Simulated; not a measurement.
**Run report: BNH5ClO2, geometry relaxation**

System: BNH5ClO2.
Method: RKS B3LYP/def2-SVP.

The input holds or restrains some coordinates. It belongs to a series of runs on one base structure; here: pulled along the bonds that form and break, towards end A. Figures and captions count atoms from 1; the log counts them from 0 in places.

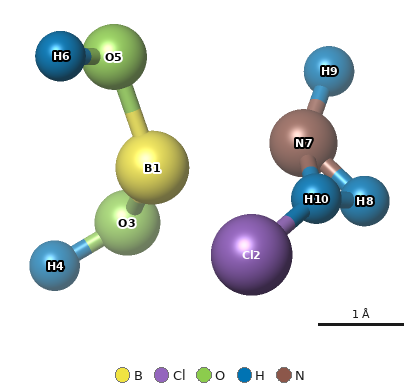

Figure 1. The starting structure (ball-and-stick view, seen at a tilt; atoms are numbered from 1 in the order of the input). Bond lengths as drawn: B–O 1.41 Å, Cl–H 1.38 Å, H–H 0.83 Å, H–N 1.06 to 1.18 Å and H–O 1.01 Å.

### Input
```yaml
crystal:
  periodic: [false, false, false]
  atoms:
    - { symbol: B, position_ang: [0.0, 0.0, 0.0] }
    - { symbol: Cl, position_ang: [0.0, 0.0, 2.21] }
    - { symbol: O, position_ang: [1.2211, 0.0, -0.705] }
    - { symbol: H, position_ang: [1.5209, -0.9519, -0.8599] }
    - { symbol: O, position_ang: [-1.2211, 0.0, -0.705] }
    - { symbol: H, position_ang: [-1.7308, -0.8467, -0.4965] }
    - { symbol: "N", position_ang: [0.0829, 1.7537, 0.5833] }
    - { symbol: H, position_ang: [0.4765, 1.9752, 1.5423] }
    - { symbol: H, position_ang: [-0.2631, 2.537, -0.0414] }
    - { symbol: H, position_ang: [0.0597, 1.2619, 1.6502] }
basis:
  gaussian: { orbitals: def2-SVP }
hamiltonian:
  xc: b3lyp
relax:
  f_tol: 0.15
  max_steps: 25
  restrain:
    - { distance: [0, 6], at: 2.75, k: 30.0 }
    - { distance: [9, 1], at: 2.57, k: 30.0 }
    - { distance: [0, 1], at: 1.86, k: 30.0 }
    - { distance: [9, 6], at: 1.06, k: 30.0 }
```

Machine: 2 threads of Arm Neoverse V2, 24 GiB of memory available, shared host.

Launch command:
```bash
dft run input.yaml --threads 2 --pin off --max-ram 3072MiB --backend cpu --events-out ev --progress --plain --runs-dir out
```

### The program's output
```
The last accepted step is kept in [file] (removed where the run ends without a failure and the disk answers)
Engine: dft, aarch64-unknown-linux-gnu
Functional definition: B3LYP
  parameter a0 = 0.2
  parameter ax = 0.72
  parameter ac = 0.81
  exchange = (1 - a0 - ax)*slater_x + ax*b88_x + a0*exact_x
  correlation = (1 - ac)*vwn_rpa_c + ac*lyp_c
1054 factors; integrals over basis functions are off by at most 2.9e-4 eV
mean field evaluation 1: about -18841.8706 eV, gradient 8.2e1 eV
mean field evaluation 2: about -18810.3453 eV, gradient 1.5e2 eV
mean field evaluation 4: about -18854.2258 eV, gradient 5.1e0 eV
mean field evaluation 8: about -18854.3253 eV, gradient 4.7e-1 eV
mean field evaluation 16: about -18854.3258 eV, gradient 2.7e-5 eV
mean field -18854.32578466 eV, -692.8836926654 hartree, gradient 2.7e-5 eV, S^2 0.000000; 0 other end points of the search recorded, 0 dependent functions left out
the calculation of the forces begins
reference -18854.32601234 eV, -692.8837010322 hartree; 25, 25 occupied and 74, 74 virtual orbitals, 1054 factors
relax step   1: F+E_penalty+E_count = -18854.32578466 eV  Δ(F+E_penalty+E_count) = +0.000e0 eV  max|allowed force component| = 6.189e0 eV/Å  E_restraint = 35.36320823 eV  max|allowed force component, restraints' pulls added| = 3.831e1 eV/Å  Δτ_max = 0.0000 Å  (28 SCF iters, accepted)
  distance B 0 - N 6 = 1.8500 Å
  distance H 9 - Cl 1 = 1.3818 Å
  distance B 0 - Cl 1 = 2.2100 Å
  distance H 9 - N 6 = 1.1750 Å
these checks for a lower state are left out or cut short: starts, cluster_reference, orbital_swaps, neighbouring_geometries, increment
1054 factors; integrals over basis functions are off by at most 6.0e-4 eV
mean field -18854.84574484 eV, -692.9028008493 hartree, gradient 8.5e-6 eV, S^2 0.000000; 0 other end points of the search recorded, 0 dependent functions left out
[... from here on the field's lines of each further geometry are left out, up to the last ...]
relax step   2: F+E_penalty+E_count = -18854.84574484 eV  Δ(F+E_penalty+E_count) = -5.200e-1 eV  max|allowed force component| = 5.920e0 eV/Å  E_restraint = 20.32620554 eV  max|allowed force component, restraints' pulls added| = 2.660e1 eV/Å  Δτ_max = 0.1947 Å  (35 SCF iters, accepted)
relax step   3: F+E_penalty+E_count = -18855.24990839 eV  Δ(F+E_penalty+E_count) = -4.042e-1 eV  max|allowed force component| = 6.882e0 eV/Å  E_restraint = 8.95184225 eV  max|allowed force component, restraints' pulls added| = 1.677e1 eV/Å  Δτ_max = 0.1948 Å  (29 SCF iters, accepted)
relax step   4: F+E_penalty+E_count = -18856.43922353 eV  Δ(F+E_penalty+E_count) = -1.189e0 eV  max|allowed force component| = 5.687e0 eV/Å  E_restraint = 2.62364871 eV  max|allowed force component, restraints' pulls added| = 8.367e0 eV/Å  Δτ_max = 0.1949 Å  (29 SCF iters, accepted)
relax step   5: F+E_penalty+E_count = -18857.92547393 eV  Δ(F+E_penalty+E_count) = -1.486e0 eV  max|allowed force component| = 3.705e0 eV/Å  E_restraint = 0.24907328 eV  max|allowed force component, restraints' pulls added| = 3.705e0 eV/Å  Δτ_max = 0.1948 Å  (29 SCF iters, accepted)
relax step   6: F+E_penalty+E_count = -18858.95391669 eV  Δ(F+E_penalty+E_count) = -1.028e0 eV  max|allowed force component| = 4.721e0 eV/Å  E_restraint = 0.06078253 eV  max|allowed force component, restraints' pulls added| = 4.351e0 eV/Å  Δτ_max = 0.1912 Å  (29 SCF iters, accepted)
relax step   7: F+E_penalty+E_count = -18859.74691619 eV  Δ(F+E_penalty+E_count) = -7.930e-1 eV  max|allowed force component| = 1.855e0 eV/Å  E_restraint = 0.05327041 eV  max|allowed force component, restraints' pulls added| = 1.660e0 eV/Å  Δτ_max = 0.1946 Å  (29 SCF iters, accepted)
relax step   8: F+E_penalty+E_count = -18860.00293815 eV  Δ(F+E_penalty+E_count) = -2.560e-1 eV  max|allowed force component| = 1.268e0 eV/Å  E_restraint = 0.03516779 eV  max|allowed force component, restraints' pulls added| = 9.928e-1 eV/Å  Δτ_max = 0.2000 Å  (29 SCF iters, accepted)
relax step   9: F+E_penalty+E_count = -18860.11155691 eV  Δ(F+E_penalty+E_count) = -1.086e-1 eV  max|allowed force component| = 7.942e-1 eV/Å  E_restraint = 0.01600814 eV  max|allowed force component, restraints' pulls added| = 1.025e0 eV/Å  Δτ_max = 0.1946 Å  (29 SCF iters, accepted)
relax step  10: F+E_penalty+E_count = -18860.27506338 eV  Δ(F+E_penalty+E_count) = -1.635e-1 eV  max|allowed force component| = 6.299e-1 eV/Å  E_restraint = 0.01150376 eV  max|allowed force component, restraints' pulls added| = 6.299e-1 eV/Å  Δτ_max = 0.2000 Å  (28 SCF iters, accepted)
relax step  11: F+E_penalty+E_count = -18860.39727554 eV  Δ(F+E_penalty+E_count) = -1.222e-1 eV  max|allowed force component| = 5.731e-1 eV/Å  E_restraint = 0.00889311 eV  max|allowed force component, restraints' pulls added| = 4.411e-1 eV/Å  Δτ_max = 0.2000 Å  (29 SCF iters, accepted)
relax step  12: F+E_penalty+E_count = -18860.45515284 eV  Δ(F+E_penalty+E_count) = -5.788e-2 eV  max|allowed force component| = 5.820e-1 eV/Å  E_restraint = 0.00902874 eV  max|allowed force component, restraints' pulls added| = 1.610e-1 eV/Å  Δτ_max = 0.2000 Å  (28 SCF iters, accepted)
the calculation of the forces begins
reference -18860.46641858 eV, -693.1093567994 hartree; 25, 25 occupied and 74, 74 virtual orbitals, 1054 factors
relax step  13: F+E_penalty+E_count = -18860.46617914 eV  Δ(F+E_penalty+E_count) = -1.103e-2 eV  max|allowed force component| = 5.746e-1 eV/Å  E_restraint = 0.00916867 eV  max|allowed force component, restraints' pulls added| = 2.635e-2 eV/Å  Δτ_max = 0.0964 Å  (29 SCF iters, accepted)
```

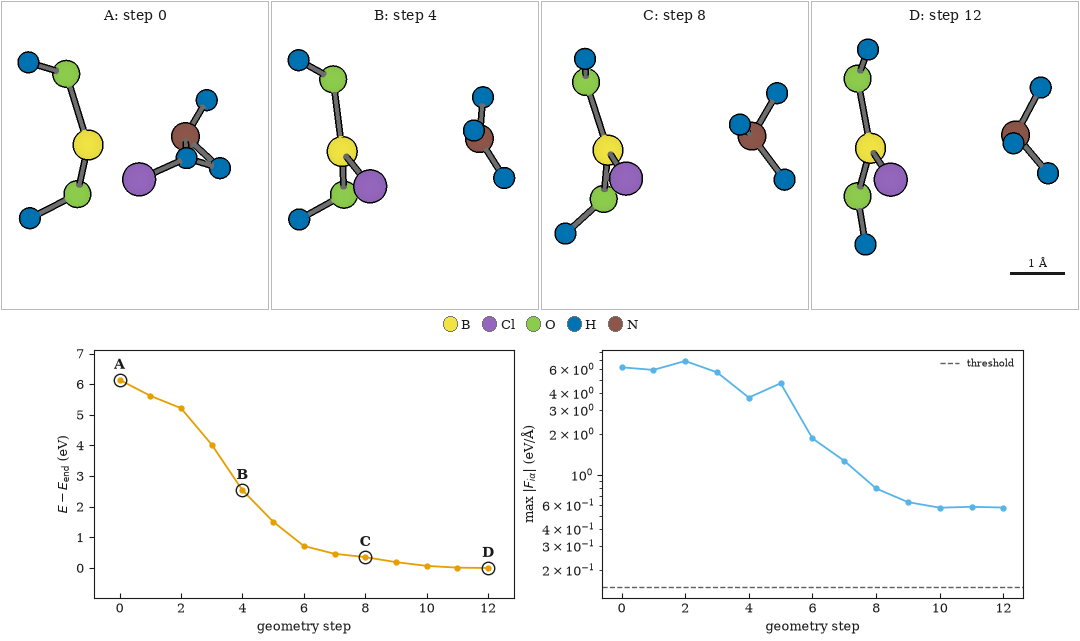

Figure 2. Frames of the restrained relaxation (ball-and-stick view, seen at a tilt) above the curves, on which the letters mark them (the first geometry is step 0 here and step 1 in the log).

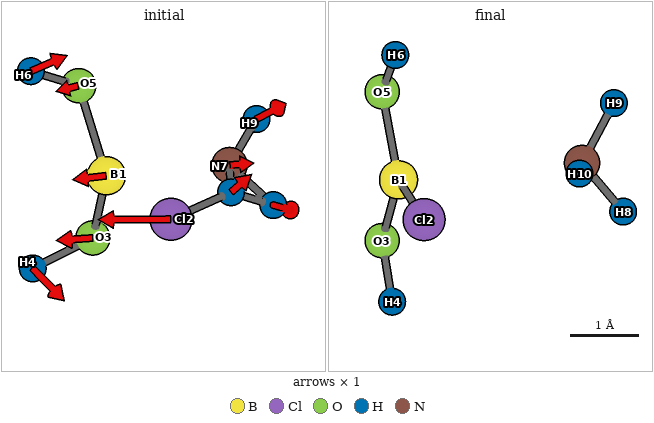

Figure 3. Before (left) and after (right) the restrained relaxation, at one scale (ball-and-stick view, seen at a tilt). The red arrows give the displacements, at true length. The energy falls by 6.140 eV in 12 geometry steps. The largest force component goes from 6.2 to 0.57 eV/Å. Cl2 moves most after the best rigid fit: 1.11 Å. Largest moves by element: Cl 1.11 Å, H 1.01 Å, O 0.58 Å, B 0.52 Å, N 0.38 Å. Distances before and after: Cl2–H10 1.382 → 2.575 Å, H8–H10 0.833 → 1.650 Å, B1–Cl2 2.210 → 1.850 Å, N7–H10 1.175 → 1.038 Å. Bonds break: Cl2–H10 (1.38 → 2.57 Å). Among the angles that change: H8–N7–H10 43.4° → 106.5°, H9–N7–H10 146.9° → 107.3°, H8–N7–H9 120.0° → 106.5°. (Atoms are counted from 1 in the order of the input.)

```
  distance B 0 - N 6 = 2.7498 Å
  distance H 9 - Cl 1 = 2.5745 Å
  distance B 0 - Cl 1 = 1.8503 Å
  distance H 9 - N 6 = 1.0377 Å
1054 factors; integrals over basis functions are off by at most 9.2e-4 eV
mean field -18860.46617914 eV, -693.1093480004 hartree, gradient 1.0e-5 eV, S^2 0.000000; 1 other end points of the search recorded, 0 dependent functions left out
the calculation of the forces begins
reference -18860.46641858 eV, -693.1093567994 hartree; 25, 25 occupied and 74, 74 virtual orbitals, 1054 factors
Total energy: -18860.46641858 eV, -693.1093567994 hartree
Atom 0 at    -0.011267    -0.496758    -0.167586 Å, force    -0.013418    -0.062299     0.300355 eV/Å
Atom 1 at    -0.087769    -0.937523     1.627782 Å, force     0.009948    -0.058692    -0.295248 eV/Å
Atom 2 at     1.168492    -0.574631    -0.816844 Å, force    -0.012660    -0.002768    -0.026346 eV/Å
Atom 3 at     1.912258    -0.766118    -0.236512 Å, force     0.010994     0.008735     0.020811 eV/Å
Atom 4 at    -1.159391    -0.317811    -0.853357 Å, force    -0.008520     0.000063    -0.006898 eV/Å
Atom 5 at    -1.938192    -0.295045    -0.287474 Å, force    -0.003187    -0.016391    -0.008444 eV/Å
Atom 6 at     0.090753     2.089377     0.761462 Å, force    -0.142696    -0.291831     0.574595 eV/Å
Atom 7 at     0.957868     2.603216     0.926975 Å, force     0.004570    -0.003118    -0.002195 eV/Å
Atom 8 at    -0.626750     2.788724     0.563042 Å, force    -0.006281    -0.013842     0.001676 eV/Å
Atom 9 at    -0.159902     1.635769     1.660511 Å, force     0.161250     0.440143    -0.558307 eV/Å
Dipole moment:    -0.010564     0.401847     0.435676 e Å
```

### Trajectory as extended XYZ (Å, eV, eV/Å), 13 frames, from step=1 to step=13
```
10
Properties=species:S:1:pos:R:3:forces:R:3 step=1 energy=-18854.32579
B     0.0000    0.0000    0.0000    0.8478   6.1886  -1.2050
Cl    0.0000    0.0000    2.2100   -0.0290  -5.7590   2.4744
O     1.2211    0.0000   -0.7050   -0.1120  -3.6752   1.1983
H     1.5209   -0.9519   -0.8599   -0.3898   1.6415  -0.1258
O    -1.2211    0.0000   -0.7050   -0.2304  -3.2494   1.9220
H    -1.7308   -0.8467   -0.4965    0.6271   1.6363  -0.5825
N     0.0829    1.7537    0.5833    0.0034   1.0663  -3.0813
H     0.4765    1.9752    1.5423    3.2786   5.2208  -2.5925
H    -0.2631    2.5370   -0.0414    0.3916  -0.7491   1.7278
H     0.0597    1.2619    1.6502   -4.3873  -2.3207   0.2645
10
Properties=species:S:1:pos:R:3:forces:R:3 step=2 energy=-18854.84574
B     0.0006   -0.0992    0.0235    0.6888   5.0959  -0.8902
Cl   -0.0079   -0.1943    2.2005    0.0809  -2.2158  -0.5581
O     1.2153   -0.0267   -0.6891   -0.6834  -2.6130   1.3817
H     1.5227   -0.9480   -0.8646   -0.0085   0.7684  -0.1636
O    -1.2160   -0.0231   -0.6864    0.6075  -2.3557   1.7489
H    -1.7332   -0.8420   -0.5008    0.0180   0.8575  -0.2586
N     0.0951    1.8828    0.6045    1.1106  -3.0814  -0.3320
H     0.5119    2.0415    1.5293    4.7067   5.9205  -0.9813
H    -0.2681    2.5602   -0.0361   -0.7693   1.1964   0.9068
H     0.0257    1.3780    1.5973   -5.7514  -3.5727  -0.8536
10
Properties=species:S:1:pos:R:3:forces:R:3 step=3 energy=-18855.24991
B    -0.0002   -0.2166    0.0547    0.6119   4.2472  -0.7152
Cl   -0.0029   -0.3834    2.1538   -0.0004  -1.1809  -1.8600
O     1.2030   -0.0495   -0.6710   -1.1466  -1.9486   1.5841
H     1.5260   -0.9448   -0.8664    0.3609   0.1108  -0.2531
O    -1.2039   -0.0438   -0.6669    1.2332  -1.8379   1.6519
H    -1.7379   -0.8369   -0.5019   -0.5478   0.2868  -0.0402
N     0.1184    1.9916    0.6378    1.9737  -3.5916   0.6629
H     0.5704    2.1066    1.5296    5.7323   5.7738  -0.4076
H    -0.2806    2.5831   -0.0305   -1.3352   1.8370   0.2604
H    -0.0462    1.5228    1.5388   -6.8819  -3.6966  -0.8832
10
Properties=species:S:1:pos:R:3:forces:R:3 step=4 energy=-18856.43922
B    -0.0002   -0.3174    0.0874    0.6030   3.7776  -0.7742
Cl    0.0140   -0.5609    2.0752   -0.1034  -0.6478  -2.1640
O     1.1864   -0.0765   -0.6456   -1.1752  -1.6235   1.6017
H     1.5334   -0.9484   -0.8690    0.5421  -0.1716  -0.2837
O    -1.1843   -0.0701   -0.6436    1.3025  -1.6420   1.5358
H    -1.7502   -0.8357   -0.4989   -0.8220   0.0594   0.0744
N     0.1530    2.0932    0.6663    1.6158  -3.1126   1.4744
H     0.6576    2.1795    1.5328    4.5289   4.1345  -0.9009
H    -0.2977    2.6191   -0.0369   -0.8047   1.4630   0.4217
H    -0.1659    1.6465    1.5103   -5.6869  -2.2370  -0.9853
10
Properties=species:S:1:pos:R:3:forces:R:3 step=5 energy=-18857.92547
B     0.0047   -0.3826    0.1011    0.5139   3.0369  -0.7664
Cl    0.0384   -0.6973    1.9652   -0.1950  -0.5294  -1.4656
O     1.1774   -0.1169   -0.6135   -0.7334  -1.2154   1.1358
H     1.5503   -0.9645   -0.8743    0.5147  -0.2057  -0.2307
O    -1.1646   -0.1123   -0.6179    0.8977  -1.3712   1.0624
H    -1.7779   -0.8405   -0.4862   -0.7476   0.0704   0.1964
N     0.1918    2.1819    0.7151   -1.8641  -3.6609   1.7079
H     0.7595    2.2666    1.5026    3.7055   2.8891   0.0395
H    -0.2947    2.6588   -0.0215    0.1789   1.0797   0.5884
H    -0.3388    1.7360    1.5074   -2.2706  -0.0936  -2.2677
10
Properties=species:S:1:pos:R:3:forces:R:3 step=6 energy=-18858.95392
B     0.0130   -0.3968    0.0843    0.2764   2.1389  -0.3732
Cl    0.0368   -0.7528    1.8919   -0.1898  -0.5252  -0.7294
O     1.1866   -0.1576   -0.5939   -0.2321  -0.7092   0.5331
H     1.5749   -0.9879   -0.8824    0.3827  -0.1775  -0.1642
O    -1.1557   -0.1607   -0.6093    0.4315  -1.0125   0.3908
H    -1.8138   -0.8465   -0.4617   -0.4718   0.1545   0.3113
N     0.1413    2.2185    0.7675    1.8486  -2.6910   4.7213
H     0.9176    2.3728    1.5199   -1.1438   1.0828  -3.1206
H    -0.2871    2.6879    0.0142    0.0135   1.4626  -0.4889
H    -0.4675    1.7525    1.4474   -0.9151   0.2766  -1.0801
10
Properties=species:S:1:pos:R:3:forces:R:3 step=7 energy=-18859.74692
B     0.0308   -0.3552    0.0382    0.0590   0.3886  -0.5997
Cl   -0.0113   -0.8011    1.8130   -0.0797  -0.2118  -0.3507
O     1.2277   -0.2337   -0.6258   -0.3845   0.0433   0.4334
H     1.6189   -1.0758   -0.8771    0.0815  -0.0888  -0.0038
O    -1.1465   -0.2696   -0.6738   -0.0034  -0.9035   0.5167
H    -1.8550   -0.8716   -0.3577    0.5072   0.8205   0.0574
N     0.1365    2.2690    0.8642   -0.8367  -1.8548   0.7906
H     0.9462    2.4889    1.4444   -0.2681   0.5433  -0.6743
H    -0.2488    2.8461    0.1209    0.3917   0.2502   0.5657
H    -0.5526    1.7321    1.4316    0.5331   1.0130  -0.7352
10
Properties=species:S:1:pos:R:3:forces:R:3 step=8 energy=-18860.00294
B     0.0366   -0.3922   -0.0381    0.2817   0.5706   0.0406
Cl   -0.0685   -0.8276    1.7474   -0.0319  -0.2911  -0.3035
O     1.2584   -0.2543   -0.6378   -0.4723  -0.0965   0.0314
H     1.7118   -1.0899   -0.7856    0.1364  -0.0728   0.0709
O    -1.1282   -0.3068   -0.7402   -0.1849  -0.6697   0.5053
H    -1.8662   -0.7113   -0.2386    0.4055   0.5451  -0.2946
N     0.1169    2.2136    0.8433   -0.7923  -1.2679   0.1514
H     0.9638    2.5033    1.3217   -0.1755   0.3632  -0.1829
H    -0.3490    2.8683    0.2154    0.3207   0.1076   0.4794
H    -0.5296    1.7261    1.4905    0.5127   0.8115  -0.4980
10
Properties=species:S:1:pos:R:3:forces:R:3 step=9 energy=-18860.11156
B     0.0396   -0.3841   -0.0857    0.2734  -0.2367   0.1225
Cl   -0.0945   -0.8409    1.7082    0.0632  -0.0502  -0.3059
O     1.2557   -0.3077   -0.6902    0.1018  -0.5549  -0.1099
H     1.7518   -1.1498   -0.7038   -0.2980   0.6363   0.1874
O    -1.1218   -0.3982   -0.7873   -0.3328  -0.0598   0.6292
H    -1.8560   -0.6321   -0.1832    0.3312   0.2848  -0.4990
N     0.1185    2.2003    0.7993   -0.7133   0.1312  -0.3489
H     0.9366    2.5689    1.2903   -0.2105  -0.0378  -0.0736
H    -0.4110    2.9856    0.3577    0.4972  -0.7942   0.6403
H    -0.4727    1.6873    1.4728    0.2878   0.6812  -0.2421
10
Properties=species:S:1:pos:R:3:forces:R:3 step=10 energy=-18860.27506
B     0.0528   -0.4194   -0.1318   -0.0779  -0.0400   0.3121
Cl   -0.0345   -0.8815    1.6613    0.0654  -0.1524  -0.2941
O     1.2498   -0.4054   -0.7684    0.0259  -0.6105  -0.1155
H     1.8349   -1.1459   -0.5219   -0.2570   0.6299   0.0825
O    -1.1300   -0.3104   -0.7884    0.0282  -0.0285   0.2619
H    -1.8831   -0.4407   -0.1887    0.2573   0.1516  -0.2426
N     0.0753    2.1633    0.7791   -0.4115  -0.2160   0.1806
H     0.9175    2.5912    1.1692   -0.1076  -0.0285  -0.0224
H    -0.5299    2.9145    0.4195    0.2062  -0.3142   0.2611
H    -0.4066    1.6635    1.5480    0.2708   0.6086  -0.4236
10
Properties=species:S:1:pos:R:3:forces:R:3 step=11 energy=-18860.39728
B     0.0364   -0.4530   -0.1498   -0.0772  -0.0882   0.2336
Cl   -0.0095   -0.9255    1.6385    0.0317  -0.0753  -0.2938
O     1.2100   -0.4918   -0.8197    0.1021  -0.4411   0.1095
H     1.8790   -1.0296   -0.3653   -0.1645   0.4208  -0.0857
O    -1.1374   -0.2949   -0.8019   -0.0165   0.0547   0.0745
H    -1.9057   -0.3175   -0.2164    0.1371   0.0370  -0.0805
N     0.0723    2.1391    0.7570   -0.3126  -0.4147   0.5020
H     0.9186    2.6093    1.0829   -0.0515  -0.0003  -0.0105
H    -0.5958    2.8623    0.4798    0.0730  -0.0660   0.0677
H    -0.3219    1.6310    1.5730    0.2785   0.5731  -0.5166
10
Properties=species:S:1:pos:R:3:forces:R:3 step=12 energy=-18860.45515
B     0.0070   -0.4870   -0.1618   -0.0158  -0.0802   0.2514
Cl   -0.0480   -0.9446    1.6297    0.0218  -0.0401  -0.2919
O     1.1792   -0.5537   -0.8270    0.1210  -0.1610   0.1209
H     1.9109   -0.8559   -0.2714   -0.1266   0.1437  -0.1025
O    -1.1521   -0.3063   -0.8285   -0.0316   0.0334   0.0123
H    -1.9206   -0.2717   -0.2481    0.0246  -0.0165  -0.0349
N     0.0801    2.1061    0.7499   -0.2290  -0.3517   0.5820
H     0.9405    2.6006    0.9907   -0.0032   0.0106  -0.0088
H    -0.6190    2.8180    0.5298    0.0268  -0.0178   0.0043
H    -0.2319    1.6237    1.6147    0.2121   0.4796  -0.5327
10
Properties=species:S:1:pos:R:3:forces:R:3 step=13 energy=-18860.46618
B    -0.0113   -0.4968   -0.1676   -0.0134  -0.0623   0.3004
Cl   -0.0878   -0.9375    1.6278    0.0099  -0.0587  -0.2952
O     1.1685   -0.5746   -0.8168   -0.0127  -0.0028  -0.0263
H     1.9123   -0.7661   -0.2365    0.0110   0.0087   0.0208
O    -1.1594   -0.3178   -0.8534   -0.0085   0.0001  -0.0069
H    -1.9382   -0.2950   -0.2875   -0.0032  -0.0164  -0.0084
N     0.0908    2.0894    0.7615   -0.1427  -0.2918   0.5746
H     0.9579    2.6032    0.9270    0.0046  -0.0031  -0.0022
H    -0.6268    2.7887    0.5630   -0.0063  -0.0138   0.0017
H    -0.1599    1.6358    1.6605    0.1613   0.4401  -0.5583
```

### Summary

| quantity | value |
| --- | --- |
| outcome | converged under the restraints of the input |
| total energy | −18860.4664 eV |
| mean-field energy | −18860.4664 eV |
| largest force (length of the vector) at the end, held atoms and coordinates included | 0.729 eV/Å |
| wall time | 27 s (CPU time 53 s) |
| peak memory | 0.21 GiB |
